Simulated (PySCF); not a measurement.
C4H14AlNS: NMR shielding calculation

- system: C4H14AlNS
- method: GIAO PBE0/pcSseg-1 NMR shielding, non-relativistic, gas phase (PySCF 2.14.0)

The geometry comes from this level: GFN2-xTB. It belongs to a series of runs on one base structure; here: H on S replaced by iPr. Figures and captions count atoms from 1; the log counts them from 0 in places.

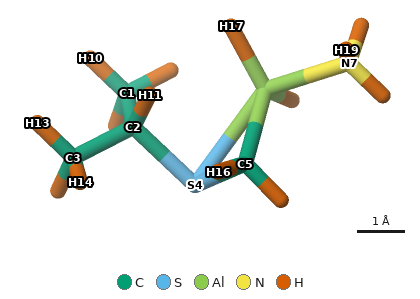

Figure 1. The structure as given in the input (stick view, seen at a tilt; atoms are numbered from 1 in the order of the input). Sticks mark near contacts.

### Input file
```
{"job": {"kind": "nmr", "xc": "PBE0", "basis": "pcSseg-1"}, "charge": 0, "multiplicity": 1}
C     -1.577485     1.571184     0.378569
C     -1.478292     0.078379     0.126107
C     -2.838406    -0.590535     0.024414
S     -0.521649    -0.195255    -1.421553
C      0.788904    -1.359118    -0.810925
Al     1.475497     0.292876     0.134333
N      3.438405    -0.241341     0.436021
H     -0.571580     1.987633     0.487630
H     -2.065081     2.066362    -0.458819
H     -2.144116     1.768710     1.287508
H     -0.886525    -0.392858     0.920542
H     -3.413550    -0.145175    -0.784417
H     -3.388636    -0.470940     0.956447
H     -2.725986    -1.652447    -0.181042
H      1.333955    -1.603589    -1.734236
H      0.274749    -2.275960    -0.509442
H      1.127636     0.496427     1.651748
H      1.812711     1.563919    -0.714964
H      3.556218    -1.051463     1.038855
H      3.834622     0.565981     0.905366
H      3.959691    -0.395847    -0.423209
```

The first line tells a small driver script what to run in PySCF; the rest is the geometry in Å.

Run as:
```bash
OMP_NUM_THREADS=1 python <driver script> task.json out
```

### Log
```
coarse grid: 17336 points
cycle   1  E = -855.5559019556  dE =  3.966e-01  |g| = 4.630e-01  |ddm| = 3.914e+00
cycle   2  E = -855.5604284550  dE = -4.526e-03  |g| = 4.738e-01  |ddm| = 9.213e-01
cycle   3  E = -855.6156704166  dE = -5.524e-02  |g| = 6.286e-02  |ddm| = 4.416e-01
cycle   4  E = -855.6165503029  dE = -8.799e-04  |g| = 2.954e-02  |ddm| = 1.017e-01
cycle   5  E = -855.6167734004  dE = -2.231e-04  |g| = 5.441e-03  |ddm| = 3.676e-02
cycle   6  E = -855.6167798499  dE = -6.449e-06  |g| = 2.073e-03  |ddm| = 6.595e-03
final grid: 154672 points
cycle   7  E = -855.6561681123  dE = -3.746e-05  |g| = 1.173e-02  |ddm| = 3.339e-02
cycle   8  E = -855.6561429922  dE =  2.512e-05  |g| = 1.559e-02  |ddm| = 2.286e-02
cycle   9  E = -855.6562003583  dE = -5.737e-05  |g| = 8.562e-04  |ddm| = 1.412e-02
cycle  10  E = -855.6562005375  dE = -1.792e-07  |g| = 2.375e-04  |ddm| = 1.191e-03
cycle  11  E = -855.6562005499  dE = -1.237e-08  |g| = 6.634e-05  |ddm| = 2.333e-04
cycle  12  E = -855.6562005507  dE = -8.538e-10  |g| = 2.447e-05  |ddm| = 8.375e-05
```

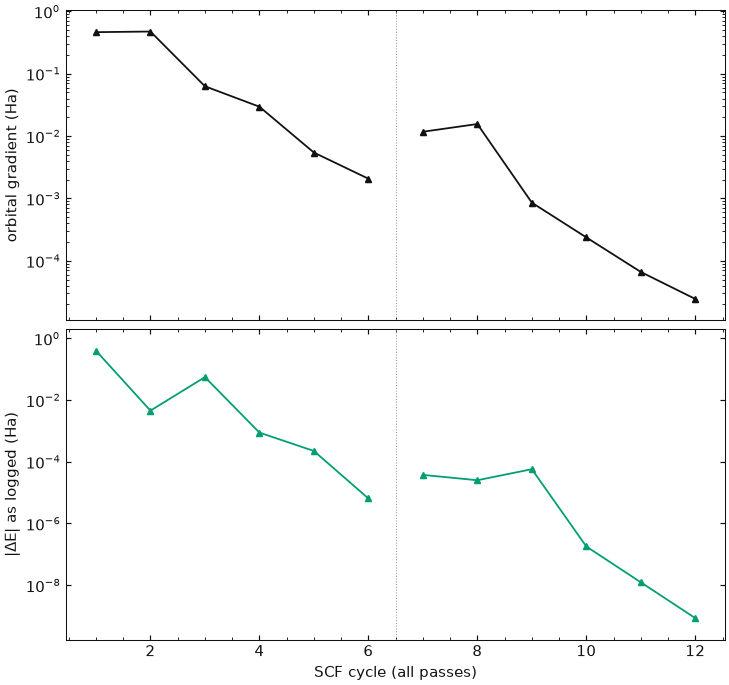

Figure 2. Convergence of the self-consistent field: orbital gradient and size of the energy change against the SCF cycle. The dotted line marks the change from a coarse to the final integration grid. The first 6 cycles use a coarse grid, the final grid takes over at cycle 7, and the field converges after 12 cycles in all.

```
converged SCF energy = -855.6562005507

GIAO shielding tensors (ppm)
atom      isotropic    diamagn.    paramagn.     s11        s22        s33       span
  0 C      156.659     249.479     -92.820    135.930    153.436    180.612     44.682
  1 C      137.211     253.604    -116.393    113.935    130.983    166.714     52.779
  2 C      158.659     245.780     -87.121    135.424    155.933    184.621     49.197
  3 S      539.179    1060.580    -521.401    365.222    418.305    834.010    468.788
  4 C      175.942     256.782     -80.840    137.467    192.847    197.514     60.047
  5 Al     476.395     794.824    -318.428    402.352    461.702    565.132    162.779
  6 N      223.858     317.583     -93.725    212.917    225.988    232.670     19.753
  7 H       29.368      31.009      -1.641     23.954     30.046     34.106     10.152
  8 H       30.494      31.691      -1.197     27.407     28.579     35.495      8.089
  9 H       30.502      30.785      -0.283     25.846     27.598     38.062     12.216
 10 H       28.896      35.114      -6.219     25.355     29.447     31.886      6.531
 11 H       30.460      30.344       0.116     27.116     28.398     35.866      8.750
 12 H       30.463      29.354       1.109     25.531     27.608     38.251     12.719
 13 H       30.089      30.392      -0.303     25.222     28.969     36.076     10.854
 14 H       31.077      33.244      -2.167     25.965     28.073     39.193     13.227
 15 H       29.892      33.304      -3.411     23.496     29.431     36.749     13.253
 16 H       27.618      31.627      -4.009     23.154     28.502     31.198      8.043
 17 H       27.278      30.787      -3.509     22.875     27.392     31.568      8.693
 18 H       29.767      28.752       1.015     24.200     26.024     39.078     14.879
 19 H       29.992      27.922       2.070     24.388     25.997     39.590     15.202
 20 H       29.676      28.330       1.346     24.207     26.339     38.481     14.274
```

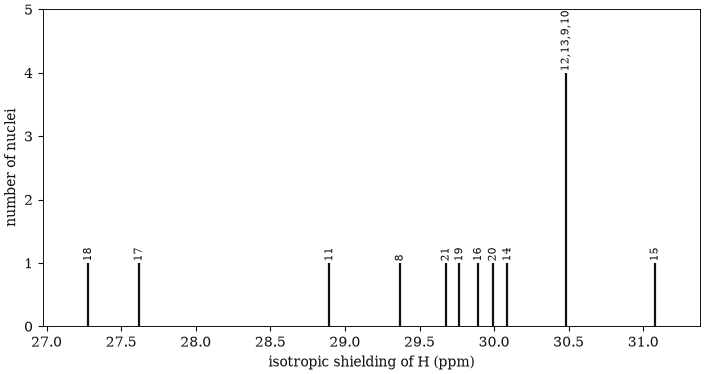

Figure 3. Isotropic shieldings of the hydrogen nuclei in this fixed geometry, labelled by atom number; shielding grows to the right, so chemical shift grows to the left. The least shielded is H18 (27.3 ppm), the most shielded H15 (31.1 ppm).

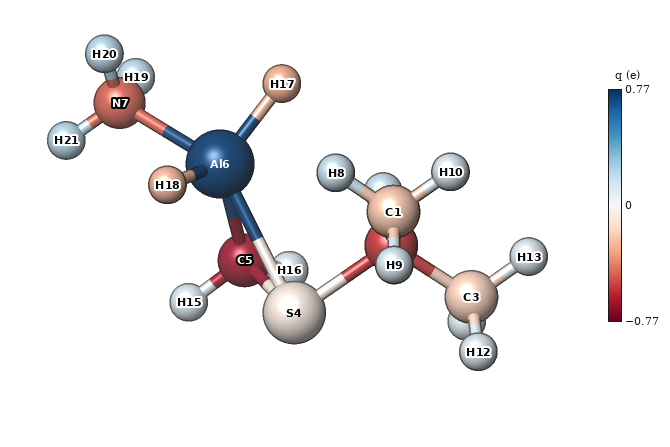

Figure 4. Mulliken charges, as the colour of each atom (ball-and-stick view, seen at an oblique angle; atoms are numbered from 1 in the order of the input). By element: C −0.66 to −0.17, S −0.06, Al +0.73, N −0.47 and H −0.27 to +0.22 e.

### Results in brief

- outcome: converged
- total energy: −855.656201 hartree
- HOMO: −5.51 eV
- LUMO: 0.25 eV
- dipole moment: 4.97 D
- isotropic shielding, C: 137.2 to 175.9 ppm
- isotropic shielding, S: 539.2 ppm
- isotropic shielding, Al: 476.4 ppm
- isotropic shielding, N: 223.9 ppm
- isotropic shielding, H: 27.3 to 31.1 ppm
- hardware: 1 CPU thread, shared host
- wall time: 33 s
- peak memory: 0.93 GiB

Hardware used: one thread of Arm Neoverse V2. The machine was shared with other jobs.
